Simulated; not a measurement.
# Cl2FH2HfN: molecular dynamics, part 2 of 2

Purpose: to follow the molecule's vibrations and see whether its bonds hold. The start is relaxed first. Runs: 40 steps of 3 fs at constant energy, with velocities drawn for 1500 K; 75 steps of 1 fs at constant energy, with velocities drawn for 2000 K; 166 steps of 0.5 fs under a Langevin thermostat at 500 K.

RKS PBE-D4/def2-SVP. The steps go on from the part before.

## Step 10: The log goes on: dynamics from the start

Output, continued, cut to the lines that bear on the results:

```text
md step    84: t =    42.00 fs  T =   446.8 K  F+E_penalty+E_count = -30574.20660450 eV  E_kin = 0.404257 eV  (31 SCF iters, 3 dispersion substeps)
[...]
md step   104: t =    52.00 fs  T =   556.9 K  F+E_penalty+E_count = -30574.31254034 eV  E_kin = 0.503871 eV  (32 SCF iters, 3 dispersion substeps)
[...]
md step   124: t =    62.00 fs  T =   649.2 K  F+E_penalty+E_count = -30574.20588261 eV  E_kin = 0.587409 eV  (31 SCF iters, 3 dispersion substeps)
[...]
md step   144: t =    72.00 fs  T =   366.9 K  F+E_penalty+E_count = -30574.13536502 eV  E_kin = 0.331935 eV  (30 SCF iters, 3 dispersion substeps)
[...]
md step   164: t =    82.00 fs  T =   907.0 K  F+E_penalty+E_count = -30574.26133070 eV  E_kin = 0.820699 eV  (30 SCF iters, 3 dispersion substeps)
[...]
md step   165: t =    82.50 fs  T =   930.3 K  F+E_penalty+E_count = -30574.24873610 eV  E_kin = 0.841745 eV  (30 SCF iters, 3 dispersion substeps)
[...]
md step   166: t =    83.00 fs  T =   927.8 K  F+E_penalty+E_count = -30574.24353975 eV  E_kin = 0.839502 eV  (49 SCF iters, 3 dispersion substeps)
Total energy: -30574.24361541 eV, -1123.5827288996 hartree
Atom 0 at    -0.102548     0.108100     0.027712 Å, force     0.549829    -0.580005    -1.065686 eV/Å
Atom 1 at    -0.166279     0.217614     2.028086 Å, force     2.098286    -1.092067    -0.396058 eV/Å
Atom 2 at    -0.972503     0.505141     2.540150 Å, force    -0.789879     0.301835     1.070676 eV/Å
Atom 3 at     0.632455    -0.159839     2.598294 Å, force    -1.031961     0.501903    -0.062185 eV/Å
Atom 4 at     1.622659     0.236068    -0.820220 Å, force    -0.053333    -0.055880     0.532487 eV/Å
Atom 5 at    -1.229306     2.008391    -0.566689 Å, force    -0.685424     0.840968    -0.336972 eV/Å
Atom 6 at    -1.052228    -1.829087    -0.988432 Å, force    -0.087518     0.083246     0.257737 eV/Å
Dipole moment:     0.030775     0.023370     0.732818 e Å
```

Run time: 6.7 min. Hardware: 2 threads of Arm Neoverse V1, shared host; peak memory 0.21 GiB.

## Step 11: Frames and traces

The trajectory, every 9 steps (energies from step 0):

```csv
time (fs),T (K),potential energy change (meV/atom)
0.0,429,0.0
4.5,319,6.8
9.0,220,14.6
13.5,347,20.8
18.0,317,26.7
22.5,294,31.0
27.0,267,44.5
31.5,391,49.3
36.0,386,43.6
40.5,391,44.6
45.0,383,42.0
49.5,484,32.2
54.0,492,31.7
58.5,658,33.6
63.0,590,49.7
67.5,570,54.6
72.0,367,54.6
76.5,695,43.8
81.0,946,35.5
83.0,928,39.2
```

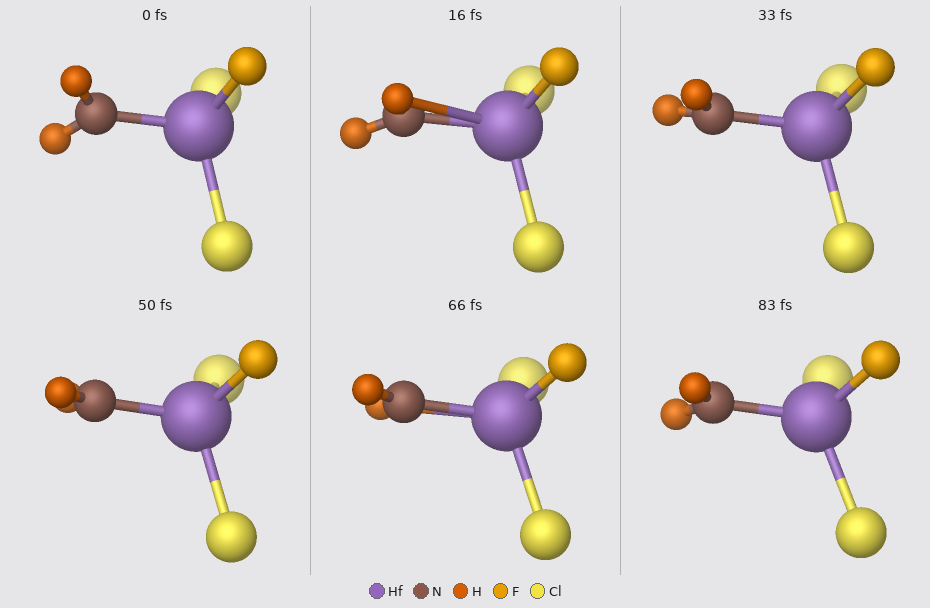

Six frames of the run, seen from a chosen angle. Sticks join atoms within a bonding distance in each frame.

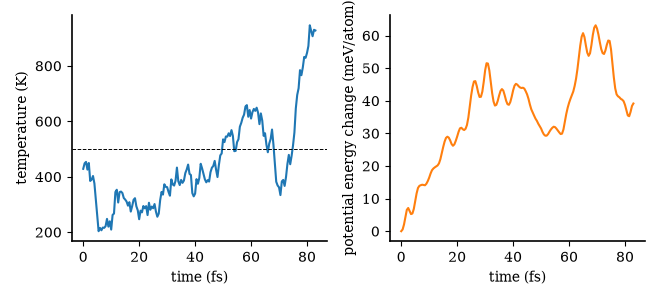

Traces against time; each panel has its own scale. The dashed line is the set temperature.

## Step 12: Positions and forces

Extended XYZ, with forces in eV/Å:

```xyz
7
time_fs=10.5 T=262 dE=0.1239
Hf   -0.002    0.005    0.028   -2.238    0.390    0.289
N    -0.025    0.010    2.052   -0.443   -0.022   -0.823
H    -0.777   -0.072    2.739   -0.150    0.100    0.029
H     0.831   -0.310    2.475    0.864   -0.182    0.656
F     1.772    0.086   -0.512    1.624   -0.043   -0.354
Cl   -1.199    1.933   -0.748    0.207   -0.386    0.164
Cl   -1.088   -1.975   -0.728    0.135    0.144    0.041
7
time_fs=21.0 T=272 dE=0.2208
Hf   -0.003    0.008    0.048   -1.439    0.867   -0.442
N    -0.033   -0.022    2.078   -0.165    0.158   -1.576
H    -0.651    0.110    2.865   -0.457    0.111    0.385
H     0.851   -0.375    2.400    1.036   -0.349    0.750
F     1.797    0.115   -0.577    0.105   -0.168    0.201
Cl   -1.211    1.992   -0.787    0.603   -1.109    0.503
Cl   -1.084   -1.996   -0.731    0.317    0.490    0.179
7
time_fs=31.0 T=332 dE=0.3599
Hf   -0.015    0.011    0.055   -0.729    1.169   -0.864
N    -0.011    0.001    2.088   -0.662    0.330   -1.479
H    -0.548    0.385    2.849   -1.159    0.478    0.265
H     0.800   -0.263    2.583    2.077   -0.832    0.677
F     1.784    0.113   -0.651   -0.610   -0.216    0.476
Cl   -1.221    2.031   -0.822    0.767   -1.427    0.693
Cl   -1.100   -1.985   -0.733    0.316    0.499    0.232
7
time_fs=41.5 T=396 dE=0.3146
Hf   -0.036    0.031    0.047    0.101    0.844   -1.148
N     0.028    0.046    2.088   -0.334    0.072   -2.288
H    -0.686    0.646    2.485   -0.278    0.233    0.795
H     0.724   -0.292    2.722    0.534   -0.202    0.941
F     1.757    0.131   -0.720   -1.006   -0.233    0.645
Cl   -1.227    2.041   -0.829    0.658   -1.302    0.728
Cl   -1.083   -1.988   -0.763    0.326    0.589    0.328
7
time_fs=52.0 T=557 dE=0.2051
Hf   -0.061    0.059    0.039    0.228   -0.132   -1.048
N     0.045    0.054    2.045   -0.897    0.764    0.290
H    -0.724    0.696    2.375    0.413   -0.391   -0.137
H     0.500   -0.252    2.909    0.264   -0.195   -0.172
F     1.696    0.140   -0.748   -0.429   -0.142    0.367
Cl   -1.213    2.005   -0.772    0.164   -0.471    0.377
Cl   -1.072   -1.966   -0.806    0.257    0.567    0.323
7
time_fs=62.0 T=649 dE=0.3118
Hf   -0.076    0.089    0.030   -0.642   -1.773    0.532
N    -0.003    0.091    2.049   -0.683    0.502   -0.642
H    -0.841    0.694    2.245    0.576   -0.416    0.594
H     0.486   -0.198    2.900   -0.142    0.124    0.016
F     1.608    0.165   -0.750    1.524    0.004   -0.485
Cl   -1.185    1.947   -0.701   -0.780    1.127   -0.287
Cl   -1.064   -1.925   -0.856    0.148    0.432    0.272
7
time_fs=72.5 T=399 dE=0.3804
Hf   -0.085    0.108    0.022   -0.348   -2.433    0.800
N    -0.081    0.140    2.032    0.405   -0.061    1.271
H    -0.898    0.628    2.423   -0.289    0.107   -0.052
H     0.475   -0.081    2.890   -0.116   -0.031   -0.905
F     1.576    0.190   -0.792    1.826    0.079   -0.549
Cl   -1.181    1.929   -0.627   -1.441    2.186   -0.746
Cl   -1.052   -1.870   -0.909   -0.037    0.152    0.182
7
time_fs=83.0 T=928 dE=0.2741
Hf   -0.102    0.108    0.028    0.550   -0.580   -1.066
N    -0.166    0.218    2.028    2.098   -1.092   -0.396
H    -0.973    0.505    2.540   -0.790    0.302    1.071
H     0.632   -0.160    2.598   -1.032    0.502   -0.062
F     1.623    0.236   -0.820   -0.053   -0.056    0.532
Cl   -1.229    2.008   -0.567   -0.685    0.841   -0.337
Cl   -1.052   -1.829   -0.988   -0.087    0.083    0.258
```

Reading of run 3. Against a set 500 K the second half averages 562 K with a spread of 153 K. No bond forms or breaks.

## Step 13: What came out

The summary covers parts 1 to 2.

| quantity | value |
| --- | --- |
| relaxation of the start | 8 moves, 0.870 eV lower |
| run 1: length | 40 steps of 3 fs |
| run 1: temperature, first and last step | 1500 and 213616 K |
| run 1: temperature, second half | mean 213581 K, from 213472 to 213684 K |
| run 1: potential energy, second half | +2658 meV/atom from this run's first step |
| run 1: largest change of the total energy | 22312.98 meV/atom |
| run 1: bonds formed or broken | 3 |
| run 2: length | 75 steps of 1 fs |
| run 2: temperature, first and last step | 2000 and 339 K |
| run 2: temperature, second half | mean 888 K, from 339 to 1256 K |
| run 2: potential energy, second half | +104 meV/atom from this run's first step |
| run 2: largest change of the total energy | 3.26 meV/atom |
| run 2: bonds formed or broken | 0 |
| run 3: length | 166 steps of 0.5 fs |
| run 3: temperature, first and last step | 429 and 928 K |
| run 3: temperature, second half | mean 562 K, from 334 to 946 K |
| run 3: potential energy, second half | +43 meV/atom from this run's first step |
| run 3: bonds formed or broken | 0 |

What this shows: Mean temperatures of the second halves: none that means anything (unstable run), 888 K, 562 K. Bonds changed in run 1 (an artefact of the unstable or too long step). Averages from a run of 83 fs with 7 atoms are rough. The nuclei move classically, without zero-point motion, which matters most for hydrogen.
